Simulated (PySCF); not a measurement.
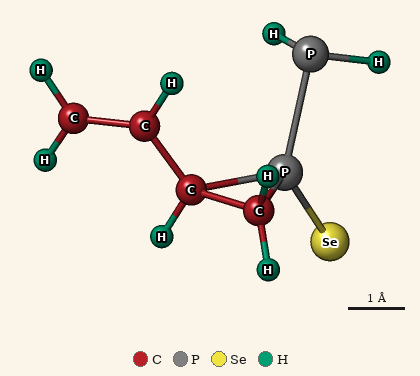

Fig. 1: The input geometry (ball-and-stick view, seen at a tilt). Bond lengths as drawn: C–C 1.33 to 1.53 Å, C–H 1.08 to 1.09 Å, C–P 1.82 to 1.86 Å, H–P 1.39 to 1.40 Å, P–P 2.19 Å and P–Se 2.12 Å.

**NMR shielding calculation, with input and output: C$_{4}$H$_{8}$P$_{2}$Se**

C$_{4}$H$_{8}$P$_{2}$Se, computed with GIAO wB97X-D/pcSseg-0 NMR shielding, non-relativistic, gas phase (PySCF 2.14.0).

The geometry comes from this level: GFN2-xTB. It belongs to a series of runs on one base structure; here: wB97X-D/pcSseg-0; conv 1e-07; level_shift 0.2. Figures and captions count atoms from 1; the log counts them from 0 in places.

Input
```
{"job": {"kind": "nmr", "xc": "wB97X-D", "basis": "pcSseg-0", "pop": false, "scf": {"conv": 1e-07, "level_shift": 0.2}}, "charge": 0, "multiplicity": 1}
C     -2.353499    -0.388313    -0.957102
C     -1.218698     0.222681    -0.649039
C     -0.542203     0.092138     0.640090
C      0.394621     1.203695     1.117422
P      1.265519    -0.336983     0.674085
P      2.027735    -0.059241    -1.356659
Se     2.110757    -1.580324     2.161884
H     -2.863229    -1.022167    -0.250591
H     -2.814093    -0.275536    -1.922556
H     -0.721973     0.857887    -1.375189
H     -1.115325    -0.406373     1.416961
H      0.344239     1.456780     2.168707
H      0.497665     2.058890     0.460868
H      1.679601    -1.365118    -1.710833
H      3.304467    -0.450027    -0.956924
```

The first line tells a small driver script what to run in PySCF; the rest is the geometry in Å.

Run on 1 CPU thread, shared host.

Command:
```bash
OMP_NUM_THREADS=1 python <driver script> task.json out
```

What the program printed
```
final grid: 124736 points
cycle   1  E = -3237.4265021065  dE = -2.403e-01  |g| = 5.723e-01  |ddm| = 4.375e+00
cycle   2  E = -3237.5317913538  dE = -1.053e-01  |g| = 3.323e-01  |ddm| = 3.048e+00
cycle   3  E = -3237.5604799562  dE = -2.869e-02  |g| = 6.715e-02  |ddm| = 5.874e-01
cycle   4  E = -3237.5622384066  dE = -1.758e-03  |g| = 2.381e-02  |ddm| = 2.264e-01
cycle   5  E = -3237.5624716990  dE = -2.333e-04  |g| = 7.189e-03  |ddm| = 6.184e-02
cycle   6  E = -3237.5625145524  dE = -4.285e-05  |g| = 3.178e-03  |ddm| = 2.981e-02
cycle   7  E = -3237.5625271892  dE = -1.264e-05  |g| = 1.618e-03  |ddm| = 1.782e-02
cycle   8  E = -3237.5625308054  dE = -3.616e-06  |g| = 7.765e-04  |ddm| = 1.005e-02
cycle   9  E = -3237.5625318539  dE = -1.049e-06  |g| = 3.637e-04  |ddm| = 6.321e-03
cycle  10  E = -3237.5625320927  dE = -2.388e-07  |g| = 1.791e-04  |ddm| = 2.892e-03
cycle  11  E = -3237.5625321580  dE = -6.526e-08  |g| = 8.781e-05  |ddm| = 1.559e-03
level shift removed, Fock matrix diagonalised once more
converged SCF energy = -3237.5625321580

GIAO shielding tensors (ppm)
atom      isotropic    diamagn.    paramagn.     s11        s22        s33       span
  0 C       61.192     255.357    -194.165    -60.793     74.298    170.072    230.866
  1 C       48.691     258.883    -210.192    -74.226     64.390    155.908    230.133
  2 C      157.694     260.566    -102.872    104.031    165.690    203.361     99.330
  3 C      166.081     261.082     -95.000    123.791    177.878    196.576     72.785
  4 P      492.669     964.037    -471.368    300.474    377.058    800.476    500.002
  5 P      496.841     963.603    -466.761    345.549    489.257    655.717    310.168
  6 Se    1726.654    2993.643   -1266.989   1015.623   1279.263   2885.074   1869.451
  7 H       27.364      30.618      -3.255     23.335     26.322     32.434      9.099
  8 H       27.598      28.633      -1.035     24.042     26.938     31.814      7.772
  9 H       27.788      30.007      -2.219     24.658     25.123     33.583      8.925
 10 H       31.401      35.093      -3.692     25.825     30.250     38.128     12.303
 11 H       31.676      34.347      -2.671     27.412     27.756     39.861     12.449
 12 H       31.384      32.115      -0.731     25.945     28.342     39.865     13.920
 13 H       30.090      29.125       0.965     24.977     28.187     37.106     12.129
 14 H       30.766      30.583       0.183     24.860     29.575     37.862     13.002
```

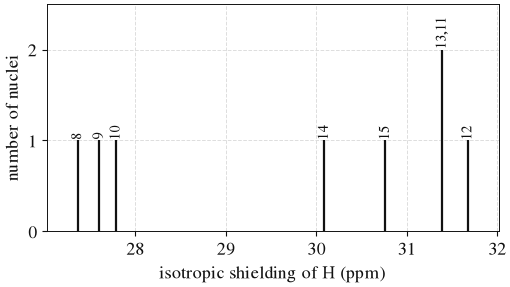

Fig. 2: Isotropic shieldings of the hydrogen nuclei in this fixed geometry, labelled by atom number; shielding grows to the right, so chemical shift grows to the left. The least shielded is H8 (27.4 ppm), the most shielded H12 (31.7 ppm).

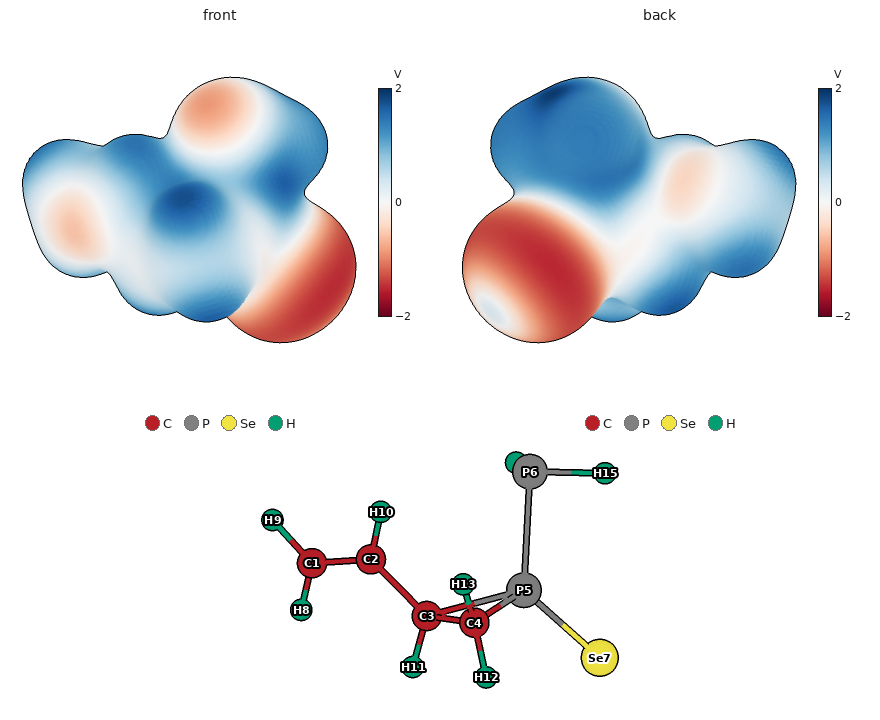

Fig. 3: The electrostatic potential painted on the density surface at 0.004 e/bohr³, seen at a tilt and from behind; red is negative and blue positive. The bare structure is drawn below in the same view. A positive charge is drawn to the negative regions and a negative charge to the positive ones.

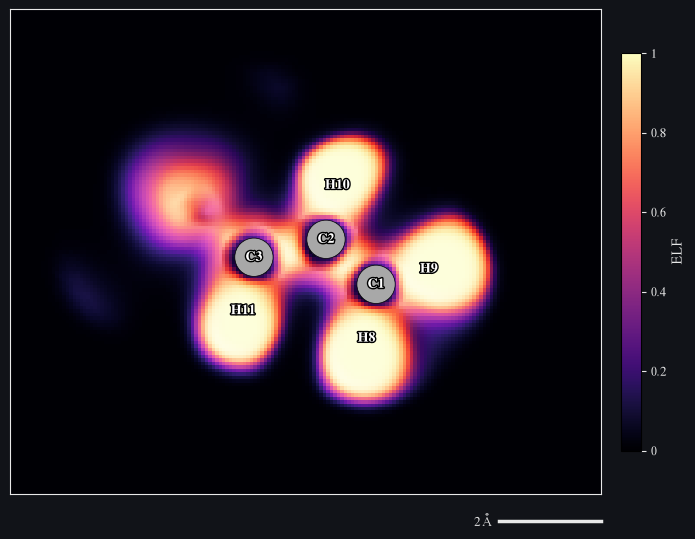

Fig. 4: ELF on the plane of atoms C2, C1 and H8. Grey discs, where drawn, cover atomic cores. The section cuts through C and H sites. C–C (1.33 Å): the ELF peaks at about 0.95 between the atoms; a multiple bond by its length, whose ELF region spreads away from the axis. C–C (1.46 Å): the ELF peaks at about 0.95 between the atoms, which marks a covalent bond.

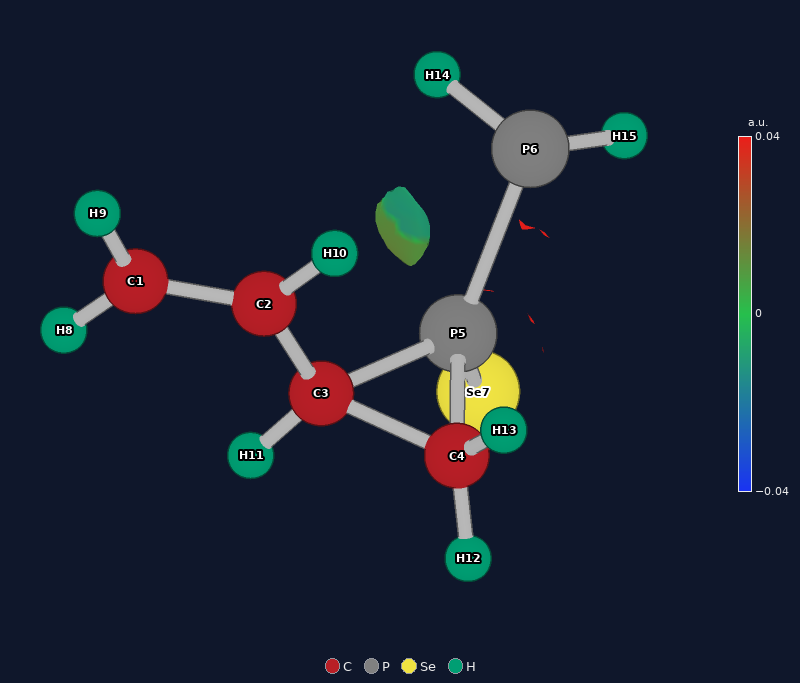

Fig. 5: Non-covalent interaction (NCI) plot: the surface where the reduced density gradient is 0.4, for densities under 0.05 a.u., coloured by sign(λ₂)ρ; seen at a tilt.

Summary

| quantity | value |
| --- | --- |
| outcome | converged |
| total energy | −3237.562532 hartree |
| HOMO | −7.50 eV |
| LUMO | 0.33 eV |
| dipole moment | 3.43 D |
| isotropic shielding, C | 48.7 to 166.1 ppm |
| isotropic shielding, P | 492.7 to 496.8 ppm |
| isotropic shielding, Se | 1726.7 ppm |
| isotropic shielding, H | 27.4 to 31.7 ppm |
| wall time | 16 s |
| peak memory | 0.75 GiB |

Notes

Settings chosen away from the usual ones: wB97X-D/pcSseg-0; conv 1e-07; level_shift 0.2. Spin–orbit coupling is left out, which matters for the heavy atoms.

Hardware: one thread of Intel Xeon 6975P-C. The machine was shared with other jobs.
